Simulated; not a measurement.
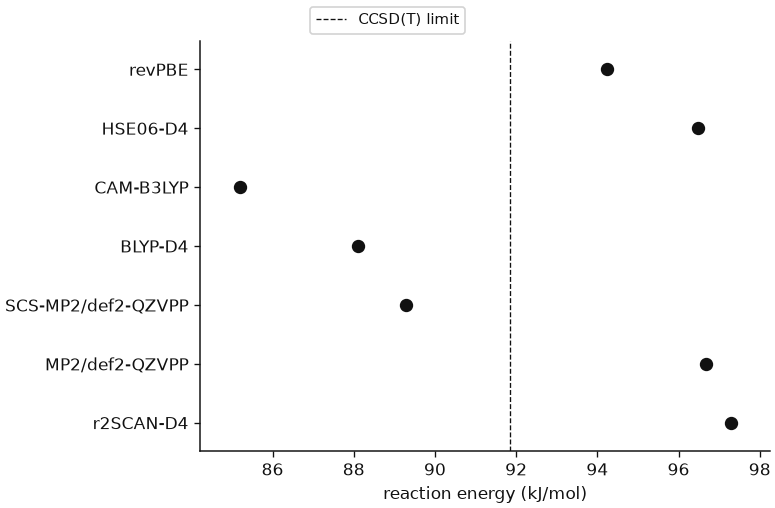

Electronic reaction energy of CH₄BClSe (CB(Cl)[SeH]) + CH₄O₂Se (OC(O)[SeH]) → C₂H₆O₂Se (COC(O)[SeH]) + BH₂SeCl (ClB[SeH]) (SMILES in brackets) at several levels (functionals in def2-TZVPP unless a basis is named), isolated molecules at PBE0-D4 triple-zeta geometries, minima by their frequencies, no zero-point or thermal terms. The line is frozen-core CCSD(T) at the basis limit (MP2 extrapolated from triple and quadruple zeta, plus CCSD(T) less MP2 in a smaller set). No dispersion term is added to revPBE and CAM-B3LYP. The distance of SCS-MP2/def2-QZVPP and MP2/def2-QZVPP to the limit includes basis error.

### Which level comes closest to the line (CCSD(T) limit), and which misses most?

Closest revPBE (94.2 kJ/mol), against 91.9 kJ/mol; farthest CAM-B3LYP (85.2 kJ/mol).

### What range do the values span, the line included?

From 85.2 kJ/mol (CAM-B3LYP) to 97.3 kJ/mol (r2SCAN-D4).

Known limits of this run: no scalar relativity up to krypton; outer-core shells are correlated without core-valence functions, which makes the correlated values less sure; one conformer of each flexible molecule.
